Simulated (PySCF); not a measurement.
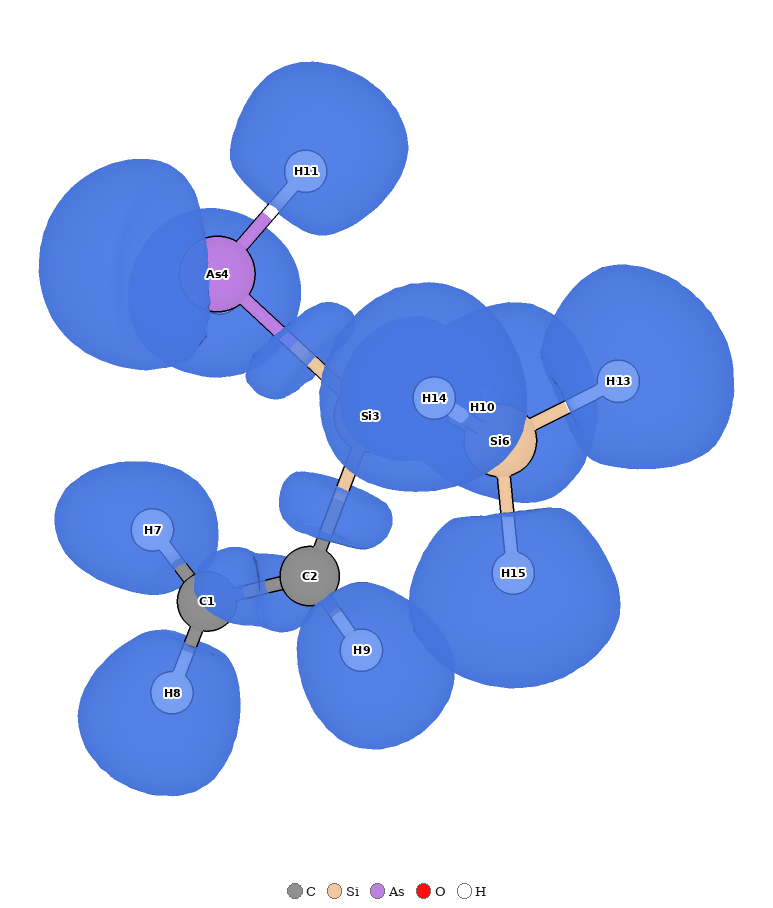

The picture shows: C2H9AsOSi2. Isosurface of the electron localisation function at 0.8 (blue), seen at an oblique angle. Only the valence region is drawn (cores and ρ < 0.01 e/Å³ removed).

Geometry: GFN2-xTB.

Theory: PBE0/def2-SVPD, SCF density, gas phase (PySCF).

```yaml
atoms:
  - { symbol: C, position_ang: [2.5585, -0.5292, -0.5172] }
  - { symbol: C, position_ang: [1.3485, -0.8040, -0.0605] }
  - { symbol: Si, position_ang: [0.0108, 0.5087, 0.1924] }
  - { symbol: As, position_ang: [0.4808, 2.4101, -1.0438] }
  - { symbol: O, position_ang: [-1.3981, -0.0554, -0.4142] }
  - { symbol: Si, position_ang: [-2.5552, -1.1863, -0.4245] }
  - { symbol: H, position_ang: [2.8442, 0.4872, -0.7648] }
  - { symbol: H, position_ang: [3.3221, -1.2776, -0.6659] }
  - { symbol: H, position_ang: [1.1014, -1.8330, 0.1712] }
  - { symbol: H, position_ang: [-0.2032, 0.6400, 1.6473] }
  - { symbol: H, position_ang: [-0.4940, 3.2460, -0.2711] }
  - { symbol: H, position_ang: [1.5563, 2.8199, -0.0742] }
  - { symbol: H, position_ang: [-3.4967, -0.8465, 0.6408] }
  - { symbol: H, position_ang: [-3.1316, -1.0765, -1.7610] }
  - { symbol: H, position_ang: [-1.9480, -2.4952, -0.1820] }
```

> Where are the electrons localised?

At this value the surface marks out one region between bonded As–Si atoms (shared pairs), one region between bonded C–C atoms (shared pairs), one region between bonded C–Si atoms (shared pairs), nine regions around hydrogen nuclei, one lobe on As, pointing away from the bonds (lone pairs) and one region wrapped around O (its lone pairs, merged into a ring or cap).

Values along some short contacts:
C–C (1.32 Å): the ELF peaks at about 0.95 between the atoms: a multiple bond. Si–O (1.62 Å): the ELF peaks at about 0.85 between the atoms: a short, strongly polar bond.

Cost: the TDDFT PBE0/def2-SVPD run behind this (15 atoms in its input) took 47 s of wall time on one thread of Arm Neoverse V1, with a peak memory of 0.86 GiB. The host was shared, so the time is rough.
